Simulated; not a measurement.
**CH$_{4}$BNSi: geometry relaxation (part 2 of 2)**

The same run, continued: CH$_{4}$BNSi; RKS PBE-D4/def2-SVP.

Geometry of the input (Å):
```
B  0.1744  2.1090  0.1567
C  0.0912  0.6498  0.0220
N  -0.0050  -0.5240  -0.0656
Si 0.1771  -2.1972  -0.4141
H  -0.3930  2.7843  -0.6436
H  1.2396  -3.1149  -0.6267
H  0.2725  -2.8216  0.9351
H  -1.1183  -2.5589  -1.0547
```

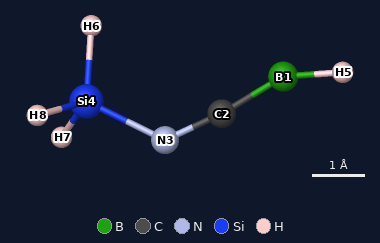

*The geometry at step 18 of the log (ball-and-stick view, seen at a tilt; atoms are numbered from 1 in the order of the input).*

## Trajectory as extended XYZ, continued
```
8
Properties=species:S:1:pos:R:3:forces:R:3 step=8 energy=-11129.43713
B     0.2575    2.0271   -0.2005   -0.0675   0.0602  -0.0164
C    -0.0201    0.6120   -0.2054    0.1141  -0.0818   0.0228
N    -0.0185   -0.6112   -0.2138   -0.1766   0.0610  -0.0132
Si    0.1049   -2.3357   -0.2430    0.0651  -0.0160   0.0045
H    -0.2734    3.1020   -0.1509    0.0343  -0.0146   0.0020
H     1.4126   -2.7967   -0.8252    0.0291  -0.0457  -0.0079
H    -0.0034   -2.7468    1.1956    0.0020  -0.0056   0.0097
H    -1.0212   -2.9241   -1.0475   -0.0006   0.0425  -0.0015
8
Properties=species:S:1:pos:R:3:forces:R:3 step=9 energy=-11129.43883
B     0.2295    2.0215   -0.2954   -0.1528   0.3776   0.1300
C    -0.0328    0.6093   -0.2027    0.1447  -0.3525  -0.1032
N    -0.0391   -0.6169   -0.2085   -0.2406   0.4214   0.0033
Si    0.1201   -2.3331   -0.2437    0.1020  -0.1613   0.0372
H    -0.2527    3.1107   -0.0737    0.1366  -0.2704  -0.0947
H     1.4242   -2.8394   -0.8058    0.0047   0.0146  -0.0149
H     0.0025   -2.7334    1.1953    0.0104  -0.0921   0.0471
H    -1.0131   -2.8921   -1.0563   -0.0051   0.0626  -0.0046
8
Properties=species:S:1:pos:R:3:forces:R:3 step=10 energy=-11129.44019
B     0.2701    2.0272   -0.2436   -0.1514   0.0186  -0.0472
C    -0.0342    0.6127   -0.2074    0.2132  -0.1638   0.0159
N    -0.0474   -0.6113   -0.2094   -0.1657   0.3135   0.0564
Si    0.1212   -2.3287   -0.2378    0.0745  -0.2058  -0.0805
H    -0.2855    3.0857   -0.1225    0.0737  -0.0053   0.0135
H     1.4234   -2.8392   -0.8112   -0.0452   0.0697   0.0136
H     0.0111   -2.7553    1.1952   -0.0188   0.0031   0.0320
H    -1.0202   -2.8645   -1.0542    0.0198  -0.0300  -0.0037
8
Properties=species:S:1:pos:R:3:forces:R:3 step=11 energy=-11129.44730
B     0.2504    2.0247   -0.2712   -0.1119  -0.0090   0.0102
C    -0.0344    0.6098   -0.1959    0.1782  -0.0693  -0.0584
N    -0.0563   -0.6141   -0.1987   -0.1877   0.2044   0.0744
Si    0.1215   -2.3332   -0.2368    0.0961  -0.0965  -0.0714
H    -0.2637    3.0989   -0.1119    0.0588  -0.0365  -0.0075
H     1.4270   -2.8305   -0.8137   -0.0410   0.0418   0.0201
H     0.0096   -2.7594    1.1959   -0.0043  -0.0311   0.0294
H    -1.0156   -2.8697   -1.0585    0.0118  -0.0037   0.0034
8
Properties=species:S:1:pos:R:3:forces:R:3 step=12 energy=-11129.45125
B     0.2203    2.0164   -0.3323   -0.1325   0.1988   0.1843
C    -0.0471    0.6056   -0.1753    0.1215   0.0724  -0.2331
N    -0.0981   -0.6174   -0.1720   -0.1417  -0.0059   0.1720
Si    0.1284   -2.3378   -0.2325    0.0554   0.0502  -0.0755
H    -0.2167    3.1223   -0.0926    0.1203  -0.3158  -0.1046
H     1.4401   -2.8189   -0.8131   -0.0508   0.0627   0.0244
H     0.0166   -2.7835    1.1950    0.0112  -0.0630   0.0096
H    -1.0050   -2.8603   -1.0681    0.0166   0.0005   0.0229
8
Properties=species:S:1:pos:R:3:forces:R:3 step=13 energy=-11129.46900
B     0.2375    2.0059   -0.3423   -0.1546  -0.0423   0.1543
C    -0.0700    0.6017   -0.1577    0.1949   0.3408  -0.2018
N    -0.1559   -0.6179   -0.1160   -0.1936  -0.1152   0.1413
Si    0.1251   -2.3318   -0.2284    0.1169   0.0122  -0.0251
H    -0.1822    3.1214   -0.1334    0.0973  -0.2472  -0.0718
H     1.4512   -2.7609   -0.8201   -0.0643   0.0670   0.0193
H     0.0277   -2.8332    1.1839   -0.0006  -0.0168  -0.0295
H    -0.9950   -2.8586   -1.0770    0.0040   0.0015   0.0133
8
Properties=species:S:1:pos:R:3:forces:R:3 step=15 energy=-11129.52284
B     0.2962    1.9021   -0.3993   -0.3968  -0.4846   0.2444
C    -0.1826    0.5652   -0.0803    0.1233  -0.2800  -0.0339
N    -0.4680   -0.6307    0.1213    0.2348   0.5933  -0.2326
Si    0.1061   -2.2953   -0.2153    0.3043   0.2067   0.2053
H     0.0368    3.0796   -0.2891    0.1237  -0.2792  -0.0589
H     1.5006   -2.4248   -0.8433   -0.3945   0.0972   0.1353
H     0.0914   -2.9920    1.1318   -0.0101   0.1383  -0.2658
H    -0.9421   -2.8776   -1.1166    0.0153   0.0083   0.0062
8
Properties=species:S:1:pos:R:3:forces:R:3 step=16 energy=-11129.54663
B     0.2884    1.8578   -0.4011   -0.2445  -0.1117   0.2461
C    -0.2055    0.5418   -0.0675    0.1553  -0.0236  -0.1790
N    -0.5033   -0.6456    0.1279    0.0239   0.1968   0.0591
Si    0.1087   -2.2905   -0.1974    0.1717   0.3011  -0.1004
H     0.1002    3.0515   -0.3103    0.0772  -0.3365  -0.0762
H     1.4856   -2.3064   -0.8644   -0.2908  -0.0732   0.2217
H     0.0859   -2.9991    1.1356    0.0850   0.0873  -0.1893
H    -0.9216   -2.8829   -1.1137    0.0222  -0.0403   0.0180
8
Properties=species:S:1:pos:R:3:forces:R:3 step=17 energy=-11129.57243
B     0.2968    1.8023   -0.3697   -0.2593  -0.1547   0.0275
C    -0.2400    0.5145   -0.0372    0.2297   0.1784  -0.0018
N    -0.5755   -0.6569    0.1898   -0.1035   0.1223  -0.1398
Si    0.0995   -2.2543   -0.2100    0.1581   0.0141   0.0612
H     0.1652    2.9953   -0.3765    0.0850  -0.0929   0.0195
H     1.4708   -2.2173   -0.8619   -0.1571  -0.0010   0.1120
H     0.1176   -2.9699    1.1109    0.0669  -0.0599  -0.0972
H    -0.8960   -2.8871   -1.1363   -0.0199  -0.0062   0.0187
8
Properties=species:S:1:pos:R:3:forces:R:3 step=18 energy=-11129.58187
B     0.2795    1.7608   -0.3712   -0.0663   0.2911   0.0350
C    -0.2876    0.5026   -0.0369    0.0968   0.1125  -0.0608
N    -0.6753   -0.6528    0.1939   -0.0572  -0.1431   0.1140
Si    0.0839   -2.2168   -0.1969    0.1023  -0.2680  -0.0775
H     0.2727    2.9629   -0.4036    0.0454  -0.2005  -0.0181
H     1.4538   -2.1122   -0.8195   -0.0518   0.0875  -0.0477
H     0.1960   -3.0214    1.0651   -0.0941   0.1013   0.0601
H    -0.8846   -2.8966   -1.1219    0.0250   0.0194  -0.0049
8
Properties=species:S:1:pos:R:3:forces:R:3 step=19 energy=-11129.59092
B     0.2727    1.7557   -0.3685   -0.0797   0.1146   0.0469
C    -0.2854    0.4939   -0.0316    0.0719   0.0342  -0.0348
N    -0.6733   -0.6626    0.2059   -0.0393   0.0031   0.0121
Si    0.0870   -2.2250   -0.2030    0.0243  -0.0942   0.0173
H     0.2863    2.9533   -0.4070    0.0355  -0.1035  -0.0163
H     1.4468   -2.0836   -0.8368   -0.0147   0.0124  -0.0186
H     0.1814   -2.9983    1.0805   -0.0159   0.0270  -0.0147
H    -0.8773   -2.9068   -1.1304    0.0178   0.0064   0.0081
8
Properties=species:S:1:pos:R:3:forces:R:3 step=20 energy=-11129.59699
B     0.2185    1.7873   -0.3253   -0.0814  -0.1530   0.0358
C    -0.2853    0.4944   -0.0428    0.1252   0.1621  -0.0589
N    -0.6719   -0.6677    0.1748   -0.0629  -0.0537   0.0365
Si    0.0915   -2.2370   -0.2065   -0.0180   0.0430  -0.0235
H     0.3302    2.9701   -0.4105    0.0089   0.0191   0.0017
H     1.4446   -2.1070   -0.8546    0.0227  -0.0098  -0.0067
H     0.1848   -2.9790    1.0929    0.0016   0.0017   0.0118
H    -0.8740   -2.9346   -1.1188    0.0039  -0.0095   0.0033
8
Properties=species:S:1:pos:R:3:forces:R:3 step=21 energy=-11129.59252 accepted=F
B     0.1898    1.7855   -0.3141    0.1424   0.4573  -0.0187
C    -0.2683    0.4899   -0.0555   -0.4222  -0.9852   0.1748
N    -0.6890   -0.6725    0.1696    0.2221   0.6586  -0.0939
Si    0.0890   -2.2319   -0.2094    0.0485  -0.0443  -0.0308
H     0.3545    2.9633   -0.4042    0.0221  -0.0514  -0.0356
H     1.4424   -2.0998   -0.8612   -0.0128  -0.0062   0.0047
H     0.1928   -2.9625    1.0964    0.0011  -0.0090   0.0042
H    -0.8728   -2.9456   -1.1125   -0.0011  -0.0200  -0.0048
8
Properties=species:S:1:pos:R:3:forces:R:3 step=22 energy=-11129.59854
B     0.2059    1.7882   -0.3172   -0.0258   0.0111   0.0064
C    -0.2806    0.4922   -0.0451    0.0111  -0.0336  -0.0012
N    -0.6779   -0.6682    0.1748   -0.0092   0.0403  -0.0003
Si    0.0909   -2.2340   -0.2090    0.0001  -0.0045  -0.0034
H     0.3409    2.9686   -0.4128    0.0141  -0.0149  -0.0005
H     1.4452   -2.1069   -0.8575    0.0045   0.0006  -0.0028
H     0.1867   -2.9732    1.0927    0.0038   0.0034   0.0029
H    -0.8727   -2.9401   -1.1169    0.0013  -0.0024  -0.0013
8
Properties=species:S:1:pos:R:3:forces:R:3 step=23 energy=-11129.59921
B     0.1696    1.7960   -0.3059    0.0442   0.1139   0.0493
C    -0.2857    0.4888   -0.0537   -0.0353  -0.0588  -0.0259
N    -0.6882   -0.6713    0.1653    0.0143   0.0368   0.0000
Si    0.0921   -2.2337   -0.2119   -0.0097  -0.0061   0.0025
H     0.3797    2.9671   -0.4063   -0.0208  -0.0847  -0.0241
H     1.4445   -2.1082   -0.8653    0.0002   0.0071  -0.0002
H     0.1958   -2.9579    1.0979    0.0053  -0.0041  -0.0030
H    -0.8693   -2.9543   -1.1109    0.0018  -0.0041   0.0013
8
Properties=species:S:1:pos:R:3:forces:R:3 step=24 energy=-11129.59957
B     0.1570    1.8016   -0.2794    0.0222   0.1710  -0.0550
C    -0.2859    0.4871   -0.0533   -0.0239  -0.0845   0.0392
N    -0.6955   -0.6729    0.1564    0.0166   0.0447  -0.0227
Si    0.0913   -2.2338   -0.2153   -0.0057  -0.0026   0.0094
H     0.3950    2.9646   -0.4198   -0.0122  -0.1254   0.0293
H     1.4435   -2.1077   -0.8697   -0.0029   0.0082   0.0007
H     0.2000   -2.9481    1.0997    0.0022  -0.0092  -0.0050
H    -0.8671   -2.9643   -1.1095    0.0037  -0.0022   0.0041
8
Properties=species:S:1:pos:R:3:forces:R:3 step=25 energy=-11129.59977
B     0.1560    1.7982   -0.2809    0.0283   0.1594  -0.0406
C    -0.2889    0.4850   -0.0528   -0.0142  -0.0647   0.0236
N    -0.6978   -0.6746    0.1570   -0.0109   0.0265  -0.0069
Si    0.0911   -2.2333   -0.2150   -0.0033   0.0035   0.0065
H     0.4007    2.9587   -0.4195   -0.0119  -0.0948   0.0199
H     1.4420   -2.0988   -0.8700    0.0020  -0.0021   0.0010
H     0.2013   -2.9453    1.1010    0.0049  -0.0174  -0.0092
H    -0.8661   -2.9633   -1.1106    0.0050  -0.0103   0.0056
8
Properties=species:S:1:pos:R:3:forces:R:3 step=26 energy=-11129.60013
B     0.1580    1.7980   -0.2863    0.0101   0.0461   0.0005
C    -0.2926    0.4865   -0.0534    0.0048  -0.0132  -0.0070
N    -0.7016   -0.6727    0.1567   -0.0238   0.0046   0.0162
Si    0.0894   -2.2306   -0.2131    0.0151  -0.0232  -0.0106
H     0.4049    2.9559   -0.4168   -0.0039  -0.0203  -0.0004
H     1.4400   -2.0920   -0.8675    0.0022   0.0015  -0.0016
H     0.2041   -2.9518    1.0974   -0.0022   0.0040   0.0046
H    -0.8637   -2.9668   -1.1078   -0.0023   0.0005  -0.0018
8
Properties=species:S:1:pos:R:3:forces:R:3 step=27 energy=-11129.60020
B     0.1549    1.7988   -0.2837    0.0014   0.0150   0.0017
C    -0.2929    0.4856   -0.0536    0.0033  -0.0042  -0.0037
N    -0.7036   -0.6734    0.1566   -0.0128   0.0155   0.0054
Si    0.0896   -2.2305   -0.2140    0.0095  -0.0185  -0.0020
H     0.4090    2.9542   -0.4177   -0.0013  -0.0094  -0.0003
H     1.4401   -2.0906   -0.8688   -0.0006   0.0009  -0.0003
H     0.2045   -2.9490    1.0981    0.0009   0.0000   0.0003
H    -0.8632   -2.9686   -1.1077   -0.0005   0.0007  -0.0012
```

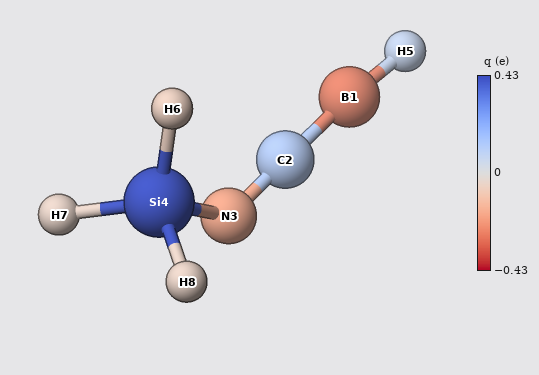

*Mulliken charges, as the colour of each atom (ball-and-stick view, seen at a tilt; atoms are numbered from 1 in the order of the input).*

By element: B −0.27, C +0.12, N −0.18, Si +0.41 and H −0.06 to +0.07 e.

## Summary

| quantity | value |
| --- | --- |
| outcome | converged |
| total energy | −11129.6002 eV |
| mean-field energy | −11129.4498 eV |
| dispersion energy | −0.1504 eV |
| SCF solution under orbital rotations | stable |
| largest force (length of the vector) at the end | 0.021 eV/Å |
| dipole moment | 1.11 D |
| hardware | 2 threads of Intel Xeon @ 2.50GHz, 11 GiB of memory available, shared host |
| wall time | 63 s (CPU time 1.9 min) |
| peak memory | 0.39 GiB |
